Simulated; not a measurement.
# CH6Sn: molecular dynamics (part 1 of 3)

System: CH6Sn.
Method: RKS B3LYP/def2-SVP.

It belongs to a series of runs on one base structure; here: dynamics from the highest image of the converged band. Figures and captions count atoms from 1; the log counts them from 0 in places.

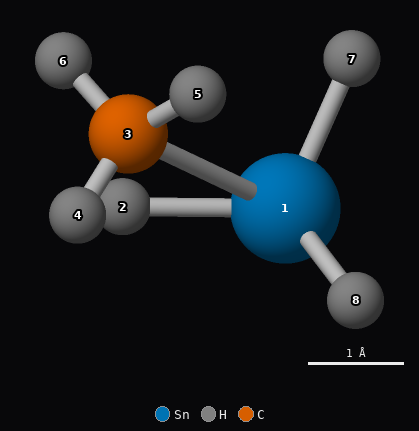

*The starting structure (ball-and-stick view, seen at a tilt; atoms are numbered from 1 in the order of the input). Sticks mark near contacts.*

**Input**
```yaml
crystal:
  periodic: [false, false, false]
  atoms:
    - { symbol: Sn, position_ang: [-0.372403, -0.057125, 0.455486] }
    - { symbol: H, position_ang: [0.800488, -0.194579, 1.699718] }
    - { symbol: C, position_ang: [2.168405, 0.008683, 0.486663] }
    - { symbol: H, position_ang: [2.572684, -0.975029, 0.750935] }
    - { symbol: H, position_ang: [2.315319, 0.238349, -0.574877] }
    - { symbol: H, position_ang: [2.559711, 0.806364, 1.12838] }
    - { symbol: H, position_ang: [-0.351613, 1.477166, -0.333918] }
    - { symbol: H, position_ang: [-0.256587, -1.303828, -0.731487] }
basis:
  gaussian: { orbitals: def2-SVP }
hamiltonian:
  xc: b3lyp
md:
  timestep: 0.5
  n_steps: 200
  ensemble: nve
  temperature: 100.0
  initial_velocities: maxwell_boltzmann
  seed: 4935
```

Machine: 2 threads of Arm Neoverse V1, 24 GiB of memory available, shared host.

Launched with:
```bash
dft run input.yaml --threads 2 --pin off --max-ram 3072MiB --backend cpu --events-out ev --progress --plain --runs-dir out
```

**The program's output**
```
Engine: dft, aarch64-unknown-linux-gnu
Functional definition: B3LYP
  parameter a0 = 0.2
  parameter ax = 0.72
  parameter ac = 0.81
  exchange = (1 - a0 - ax)*slater_x + ax*b88_x + a0*exact_x
  correlation = (1 - ac)*vwn_rpa_c + ac*lyp_c
864 factors; integrals over basis functions are off by at most 3.6e-4 eV
mean field evaluation 1: about -6956.0473 eV, gradient 5.3e1 eV
mean field evaluation 2: about -6937.3467 eV, gradient 8.2e1 eV
mean field evaluation 4: about -6964.3057 eV, gradient 6.5e0 eV
mean field evaluation 8: about -6964.5049 eV, gradient 1.2e-1 eV
mean field -6964.50494880 eV, -255.9408361575 hartree, gradient 7.3e-5 eV, S^2 0.000000; 0 other end points of the search recorded, 0 dependent functions left out
the calculation of the forces begins
reference -6964.50517936 eV, -255.9408446304 hartree; 17, 17 occupied and 53, 53 virtual orbitals, 864 factors
md step     0: t =     0.00 fs  T =   100.0 K  F+E_penalty+E_count = -6964.50494880 eV  E_kin = 0.077556 eV  conserved = -6964.42739280 eV  (24 SCF iters)
these checks for a lower state are left out or cut short: starts, cluster_reference, orbital_swaps, neighbouring_geometries, increment
864 factors; integrals over basis functions are off by at most 3.5e-4 eV
mean field evaluation 16: about -6964.4924 eV, gradient 6.7e-1 eV
mean field -6964.50284181 eV, -255.9407587270 hartree, gradient 1.5e-5 eV, S^2 0.000000; 0 other end points of the search recorded, 0 dependent functions left out
the calculation of the forces begins
reference -6964.50307238 eV, -255.9407672001 hartree; 17, 17 occupied and 53, 53 virtual orbitals, 864 factors
md step     1: t =     0.50 fs  T =    97.3 K  F+E_penalty+E_count = -6964.50284181 eV  E_kin = 0.075480 eV  conserved = -6964.42736136 eV  (29 SCF iters)
[... from here on the SCF iterations and repeated set-up lines of each step are left out, up to the last step ...]
md step     2: t =     1.00 fs  T =    89.9 K  F+E_penalty+E_count = -6964.49696171 eV  E_kin = 0.069691 eV  conserved = -6964.42727040 eV  (29 SCF iters)
md step     3: t =     1.50 fs  T =    79.4 K  F+E_penalty+E_count = -6964.48873994 eV  E_kin = 0.061594 eV  conserved = -6964.42714567 eV  (29 SCF iters)
md step     4: t =     2.00 fs  T =    68.5 K  F+E_penalty+E_count = -6964.48012916 eV  E_kin = 0.053103 eV  conserved = -6964.42702577 eV  (24 SCF iters)
md step     5: t =     2.50 fs  T =    59.4 K  F+E_penalty+E_count = -6964.47300274 eV  E_kin = 0.046055 eV  conserved = -6964.42694809 eV  (23 SCF iters)
md step     6: t =     3.00 fs  T =    53.7 K  F+E_penalty+E_count = -6964.46857728 eV  E_kin = 0.041644 eV  conserved = -6964.42693349 eV  (23 SCF iters)
md step     7: t =     3.50 fs  T =    51.7 K  F+E_penalty+E_count = -6964.46709056 eV  E_kin = 0.040113 eV  conserved = -6964.42697776 eV  (23 SCF iters)
md step     8: t =     4.00 fs  T =    52.6 K  F+E_penalty+E_count = -6964.46786347 eV  E_kin = 0.040809 eV  conserved = -6964.42705466 eV  (23 SCF iters)
md step     9: t =     4.50 fs  T =    54.9 K  F+E_penalty+E_count = -6964.46970083 eV  E_kin = 0.042572 eV  conserved = -6964.42712863 eV  (23 SCF iters)
md step    10: t =     5.00 fs  T =    57.1 K  F+E_penalty+E_count = -6964.47143969 eV  E_kin = 0.044270 eV  conserved = -6964.42717003 eV  (23 SCF iters)
md step    11: t =     5.50 fs  T =    58.3 K  F+E_penalty+E_count = -6964.47241391 eV  E_kin = 0.045249 eV  conserved = -6964.42716526 eV  (23 SCF iters)
md step    12: t =     6.00 fs  T =    58.7 K  F+E_penalty+E_count = -6964.47267408 eV  E_kin = 0.045555 eV  conserved = -6964.42711890 eV  (24 SCF iters)
md step    13: t =     6.50 fs  T =    59.2 K  F+E_penalty+E_count = -6964.47292499 eV  E_kin = 0.045876 eV  conserved = -6964.42704911 eV  (24 SCF iters)
md step    14: t =     7.00 fs  T =    60.9 K  F+E_penalty+E_count = -6964.47424791 eV  E_kin = 0.047268 eV  conserved = -6964.42697958 eV  (24 SCF iters)
md step    15: t =     7.50 fs  T =    65.5 K  F+E_penalty+E_count = -6964.47772939 eV  E_kin = 0.050797 eV  conserved = -6964.42693201 eV  (24 SCF iters)
md step    16: t =     8.00 fs  T =    73.7 K  F+E_penalty+E_count = -6964.48411726 eV  E_kin = 0.057197 eV  conserved = -6964.42692036 eV  (24 SCF iters)
md step    17: t =     8.50 fs  T =    85.9 K  F+E_penalty+E_count = -6964.49359660 eV  E_kin = 0.066649 eV  conserved = -6964.42694775 eV  (29 SCF iters)
md step    18: t =     9.00 fs  T =   101.5 K  F+E_penalty+E_count = -6964.50573875 eV  E_kin = 0.078733 eV  conserved = -6964.42700546 eV  (28 SCF iters)
md step    19: t =     9.50 fs  T =   119.4 K  F+E_penalty+E_count = -6964.51964018 eV  E_kin = 0.092566 eV  conserved = -6964.42707405 eV  (25 SCF iters)
md step    20: t =    10.00 fs  T =   138.1 K  F+E_penalty+E_count = -6964.53423256 eV  E_kin = 0.107106 eV  conserved = -6964.42712659 eV  (28 SCF iters)
md step    21: t =    10.50 fs  T =   156.8 K  F+E_penalty+E_count = -6964.54870914 eV  E_kin = 0.121575 eV  conserved = -6964.42713430 eV  (28 SCF iters)
md step    22: t =    11.00 fs  T =   175.2 K  F+E_penalty+E_count = -6964.56297500 eV  E_kin = 0.135900 eV  conserved = -6964.42707468 eV  (28 SCF iters)
md step    23: t =    11.50 fs  T =   194.8 K  F+E_penalty+E_count = -6964.57799760 eV  E_kin = 0.151059 eV  conserved = -6964.42693871 eV  (28 SCF iters)
md step    24: t =    12.00 fs  T =   218.2 K  F+E_penalty+E_count = -6964.59593807 eV  E_kin = 0.169202 eV  conserved = -6964.42673628 eV  (28 SCF iters)
md step    25: t =    12.50 fs  T =   249.5 K  F+E_penalty+E_count = -6964.61999086 eV  E_kin = 0.193497 eV  conserved = -6964.42649411 eV  (28 SCF iters)
md step    26: t =    13.00 fs  T =   293.6 K  F+E_penalty+E_count = -6964.65396692 eV  E_kin = 0.227720 eV  conserved = -6964.42624720 eV  (27 SCF iters)
md step    27: t =    13.50 fs  T =   355.5 K  F+E_penalty+E_count = -6964.70176720 eV  E_kin = 0.275743 eV  conserved = -6964.42602385 eV  (28 SCF iters)
md step    28: t =    14.00 fs  T =   439.8 K  F+E_penalty+E_count = -6964.76696060 eV  E_kin = 0.341123 eV  conserved = -6964.42583786 eV  (27 SCF iters)
md step    29: t =    14.50 fs  T =   550.4 K  F+E_penalty+E_count = -6964.85259999 eV  E_kin = 0.426905 eV  conserved = -6964.42569473 eV  (26 SCF iters)
md step    30: t =    15.00 fs  T =   690.6 K  F+E_penalty+E_count = -6964.96119053 eV  E_kin = 0.535570 eV  conserved = -6964.42562034 eV  (26 SCF iters)
md step    31: t =    15.50 fs  T =   862.2 K  F+E_penalty+E_count = -6965.09439503 eV  E_kin = 0.668680 eV  conserved = -6964.42571542 eV  (26 SCF iters)
md step    32: t =    16.00 fs  T =  1064.4 K  F+E_penalty+E_count = -6965.25170755 eV  E_kin = 0.825480 eV  conserved = -6964.42622791 eV  (26 SCF iters)
md step    33: t =    16.50 fs  T =  1288.7 K  F+E_penalty+E_count = -6965.42708750 eV  E_kin = 0.999468 eV  conserved = -6964.42761950 eV  (26 SCF iters)
md step    34: t =    17.00 fs  T =  1511.5 K  F+E_penalty+E_count = -6965.60276715 eV  E_kin = 1.172235 eV  conserved = -6964.43053204 eV  (25 SCF iters)
md step    35: t =    17.50 fs  T =  1683.6 K  F+E_penalty+E_count = -6965.74115697 eV  E_kin = 1.305742 eV  conserved = -6964.43541514 eV  (27 SCF iters)
md step    36: t =    18.00 fs  T =  1727.6 K  F+E_penalty+E_count = -6965.78123356 eV  E_kin = 1.339893 eV  conserved = -6964.44134040 eV  (26 SCF iters)
md step    37: t =    18.50 fs  T =  1564.7 K  F+E_penalty+E_count = -6965.65743502 eV  E_kin = 1.213488 eV  conserved = -6964.44394708 eV  (26 SCF iters)
md step    38: t =    19.00 fs  T =  1200.1 K  F+E_penalty+E_count = -6965.36679127 eV  E_kin = 0.930755 eV  conserved = -6964.43603585 eV  (24 SCF iters)
md step    39: t =    19.50 fs  T =   827.2 K  F+E_penalty+E_count = -6965.06046374 eV  E_kin = 0.641564 eV  conserved = -6964.41889959 eV  (26 SCF iters)
md step    40: t =    20.00 fs  T =   754.8 K  F+E_penalty+E_count = -6964.99768848 eV  E_kin = 0.585386 eV  conserved = -6964.41230296 eV  (27 SCF iters)
md step    41: t =    20.50 fs  T =  1089.3 K  F+E_penalty+E_count = -6965.27113800 eV  E_kin = 0.844794 eV  conserved = -6964.42634398 eV  (28 SCF iters)
md step    42: t =    21.00 fs  T =  1594.6 K  F+E_penalty+E_count = -6965.67869242 eV  E_kin = 1.236723 eV  conserved = -6964.44196972 eV  (26 SCF iters)
md step    43: t =    21.50 fs  T =  1967.8 K  F+E_penalty+E_count = -6965.97154734 eV  E_kin = 1.526155 eV  conserved = -6964.44539263 eV  (26 SCF iters)
md step    44: t =    22.00 fs  T =  2090.9 K  F+E_penalty+E_count = -6966.06225390 eV  E_kin = 1.621608 eV  conserved = -6964.44064606 eV  (26 SCF iters)
md step    45: t =    22.50 fs  T =  2008.9 K  F+E_penalty+E_count = -6965.99255929 eV  E_kin = 1.557984 eV  conserved = -6964.43457496 eV  (26 SCF iters)
md step    46: t =    23.00 fs  T =  1815.6 K  F+E_penalty+E_count = -6965.83821802 eV  E_kin = 1.408127 eV  conserved = -6964.43009080 eV  (26 SCF iters)
md step    47: t =    23.50 fs  T =  1589.7 K  F+E_penalty+E_count = -6965.66034819 eV  E_kin = 1.232876 eV  conserved = -6964.42747233 eV  (26 SCF iters)
md step    48: t =    24.00 fs  T =  1379.8 K  F+E_penalty+E_count = -6965.49630351 eV  E_kin = 1.070093 eV  conserved = -6964.42621037 eV  (27 SCF iters)
md step    49: t =    24.50 fs  T =  1210.6 K  F+E_penalty+E_count = -6965.36467075 eV  E_kin = 0.938891 eV  conserved = -6964.42578002 eV  (28 SCF iters)
md step    50: t =    25.00 fs  T =  1091.1 K  F+E_penalty+E_count = -6965.27202028 eV  E_kin = 0.846222 eV  conserved = -6964.42579798 eV  (28 SCF iters)
md step    51: t =    25.50 fs  T =  1021.5 K  F+E_penalty+E_count = -6965.21821269 eV  E_kin = 0.792210 eV  conserved = -6964.42600309 eV  (28 SCF iters)
md step    52: t =    26.00 fs  T =   997.9 K  F+E_penalty+E_count = -6965.20016275 eV  E_kin = 0.773941 eV  conserved = -6964.42622218 eV  (28 SCF iters)
md step    53: t =    26.50 fs  T =  1016.1 K  F+E_penalty+E_count = -6965.21440956 eV  E_kin = 0.788054 eV  conserved = -6964.42635590 eV  (28 SCF iters)
md step    54: t =    27.00 fs  T =  1073.1 K  F+E_penalty+E_count = -6965.25864200 eV  E_kin = 0.832266 eV  conserved = -6964.42637570 eV  (28 SCF iters)
md step    55: t =    27.50 fs  T =  1168.0 K  F+E_penalty+E_count = -6965.33219774 eV  E_kin = 0.905880 eV  conserved = -6964.42631796 eV  (27 SCF iters)
md step    56: t =    28.00 fs  T =  1301.4 K  F+E_penalty+E_count = -6965.43559171 eV  E_kin = 1.009315 eV  conserved = -6964.42627666 eV  (26 SCF iters)
md step    57: t =    28.50 fs  T =  1473.5 K  F+E_penalty+E_count = -6965.56918286 eV  E_kin = 1.142786 eV  conserved = -6964.42639642 eV  (27 SCF iters)
md step    58: t =    29.00 fs  T =  1681.6 K  F+E_penalty+E_count = -6965.73107653 eV  E_kin = 1.304202 eV  conserved = -6964.42687411 eV  (27 SCF iters)
md step    59: t =    29.50 fs  T =  1916.4 K  F+E_penalty+E_count = -6965.91426735 eV  E_kin = 1.486300 eV  conserved = -6964.42796751 eV  (27 SCF iters)
md step    60: t =    30.00 fs  T =  2157.2 K  F+E_penalty+E_count = -6966.10300485 eV  E_kin = 1.673032 eV  conserved = -6964.42997317 eV  (26 SCF iters)
md step    61: t =    30.50 fs  T =  2367.1 K  F+E_penalty+E_count = -6966.26889221 eV  E_kin = 1.835806 eV  conserved = -6964.43308615 eV  (27 SCF iters)
md step    62: t =    31.00 fs  T =  2491.4 K  F+E_penalty+E_count = -6966.36917203 eV  E_kin = 1.932236 eV  conserved = -6964.43693581 eV  (27 SCF iters)
md step    63: t =    31.50 fs  T =  2468.6 K  F+E_penalty+E_count = -6966.35426531 eV  E_kin = 1.914557 eV  conserved = -6964.43970868 eV  (27 SCF iters)
md step    64: t =    32.00 fs  T =  2267.3 K  F+E_penalty+E_count = -6966.19622312 eV  E_kin = 1.758403 eV  conserved = -6964.43781973 eV  (26 SCF iters)
md step    65: t =    32.50 fs  T =  1945.7 K  F+E_penalty+E_count = -6965.93811303 eV  E_kin = 1.508974 eV  conserved = -6964.42913904 eV  (27 SCF iters)
md step    66: t =    33.00 fs  T =  1669.8 K  F+E_penalty+E_count = -6965.71454400 eV  E_kin = 1.295068 eV  conserved = -6964.41947577 eV  (27 SCF iters)
md step    67: t =    33.50 fs  T =  1604.9 K  F+E_penalty+E_count = -6965.66395533 eV  E_kin = 1.244711 eV  conserved = -6964.41924465 eV  (27 SCF iters)
md step    68: t =    34.00 fs  T =  1756.9 K  F+E_penalty+E_count = -6965.79048598 eV  E_kin = 1.362563 eV  conserved = -6964.42792288 eV  (27 SCF iters)
md step    69: t =    34.50 fs  T =  1978.1 K  F+E_penalty+E_count = -6965.96948804 eV  E_kin = 1.534132 eV  conserved = -6964.43535556 eV  (27 SCF iters)
md step    70: t =    35.00 fs  T =  2122.3 K  F+E_penalty+E_count = -6966.08275227 eV  E_kin = 1.645943 eV  conserved = -6964.43680955 eV  (26 SCF iters)
md step    71: t =    35.50 fs  T =  2139.0 K  F+E_penalty+E_count = -6966.09344047 eV  E_kin = 1.658919 eV  conserved = -6964.43452110 eV  (25 SCF iters)
md step    72: t =    36.00 fs  T =  2052.8 K  F+E_penalty+E_count = -6966.02363177 eV  E_kin = 1.592084 eV  conserved = -6964.43154800 eV  (26 SCF iters)
md step    73: t =    36.50 fs  T =  1911.3 K  F+E_penalty+E_count = -6965.91155079 eV  E_kin = 1.482295 eV  conserved = -6964.42925603 eV  (26 SCF iters)
md step    74: t =    37.00 fs  T =  1755.5 K  F+E_penalty+E_count = -6965.78928151 eV  E_kin = 1.361484 eV  conserved = -6964.42779762 eV  (27 SCF iters)
md step    75: t =    37.50 fs  T =  1613.6 K  F+E_penalty+E_count = -6965.67839751 eV  E_kin = 1.251482 eV  conserved = -6964.42691525 eV  (27 SCF iters)
md step    76: t =    38.00 fs  T =  1503.7 K  F+E_penalty+E_count = -6965.59259604 eV  E_kin = 1.166247 eV  conserved = -6964.42634892 eV  (24 SCF iters)
md step    77: t =    38.50 fs  T =  1437.8 K  F+E_penalty+E_count = -6965.54103660 eV  E_kin = 1.115087 eV  conserved = -6964.42594931 eV  (28 SCF iters)
md step    78: t =    39.00 fs  T =  1424.3 K  F+E_penalty+E_count = -6965.53034178 eV  E_kin = 1.104668 eV  conserved = -6964.42567372 eV  (28 SCF iters)
md step    79: t =    39.50 fs  T =  1469.3 K  F+E_penalty+E_count = -6965.56510820 eV  E_kin = 1.139546 eV  conserved = -6964.42556174 eV  (28 SCF iters)
md step    80: t =    40.00 fs  T =  1575.0 K  F+E_penalty+E_count = -6965.64723984 eV  E_kin = 1.221523 eV  conserved = -6964.42571710 eV  (28 SCF iters)
md step    81: t =    40.50 fs  T =  1738.1 K  F+E_penalty+E_count = -6965.77434561 eV  E_kin = 1.348033 eV  conserved = -6964.42631256 eV  (28 SCF iters)
md step    82: t =    41.00 fs  T =  1946.5 K  F+E_penalty+E_count = -6965.93720681 eV  E_kin = 1.509606 eV  conserved = -6964.42760040 eV  (27 SCF iters)
md step    83: t =    41.50 fs  T =  2174.4 K  F+E_penalty+E_count = -6966.11628001 eV  E_kin = 1.686385 eV  conserved = -6964.42989538 eV  (27 SCF iters)
md step    84: t =    42.00 fs  T =  2378.1 K  F+E_penalty+E_count = -6966.27777278 eV  E_kin = 1.844352 eV  conserved = -6964.43342045 eV  (27 SCF iters)
md step    85: t =    42.50 fs  T =  2494.1 K  F+E_penalty+E_count = -6966.37210225 eV  E_kin = 1.934316 eV  conserved = -6964.43778592 eV  (27 SCF iters)
md step    86: t =    43.00 fs  T =  2452.3 K  F+E_penalty+E_count = -6966.34285195 eV  E_kin = 1.901885 eV  conserved = -6964.44096681 eV  (27 SCF iters)
md step    87: t =    43.50 fs  T =  2219.1 K  F+E_penalty+E_count = -6966.15992913 eV  E_kin = 1.721081 eV  conserved = -6964.43884860 eV  (26 SCF iters)
md step    88: t =    44.00 fs  T =  1867.4 K  F+E_penalty+E_count = -6965.87724550 eV  E_kin = 1.448249 eV  conserved = -6964.42899663 eV  (27 SCF iters)
md step    89: t =    44.50 fs  T =  1593.6 K  F+E_penalty+E_count = -6965.65444300 eV  E_kin = 1.235937 eV  conserved = -6964.41850613 eV  (27 SCF iters)
```

Run time: the B3LYP/def2-SVP dynamics run behind this (8 atoms in its input) needed 4.5 min of wall time on 2 threads of Arm Neoverse V1. The machine was shared, so the time is rough. The program was a development build.
